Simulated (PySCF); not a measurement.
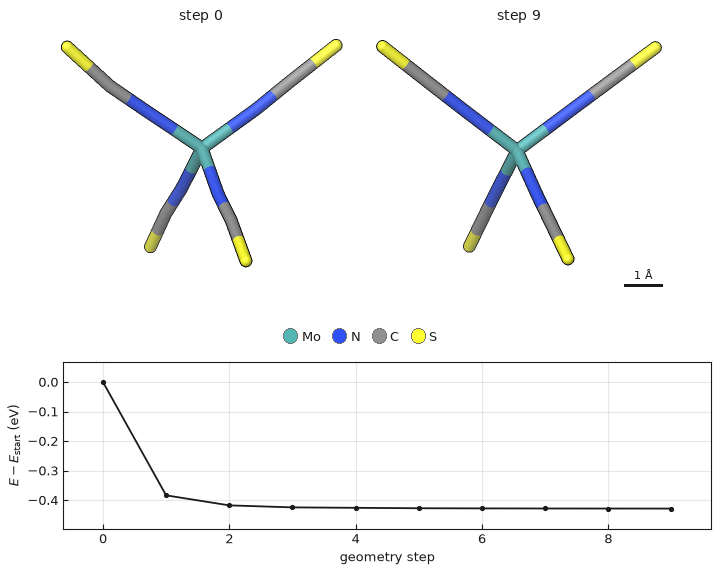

First and last geometry of a relaxation of MoC4N4S4 (multiplicity 3), with the history of the run. Style: stick. Shown from a free direction.

The start comes from GFN2-xTB. Its atoms were then displaced at random by about 0.03 Å.

Method: PySCF 2.14.0, density-fitted response routines, PBE0-D3(BJ)/def2-SVP geometry optimisation, gas phase. 

What do the curves and the structures tell?

It converged. The energy falls by 0.428 eV in 9 geometry steps. The atom that moves furthest after the best rigid fit is an S atom (0.12 Å). By element the largest moves are S 0.12 Å, C 0.12 Å, Mo 0.11 Å, N 0.08 Å. Some distances before and after: Mo–N 1.829 → 1.910 Å, Mo–N 1.971 → 1.911 Å, Mo–N 1.863 → 1.910 Å, C–S 1.606 → 1.569 Å. Among the angles between lasting bonds that change: N–C–S 172.1° → 179.8°, N–C–S 174.8° → 179.8°, N–Mo–N 113.6° → 109.1°.

The PBE0-D3(BJ)/def2-SVP geometry optimisation behind this (13 atoms in its input) took 33 min on one thread of Intel Xeon at 2.5 GHz, with a peak memory of 1.6 GiB. The host was shared with other jobs.
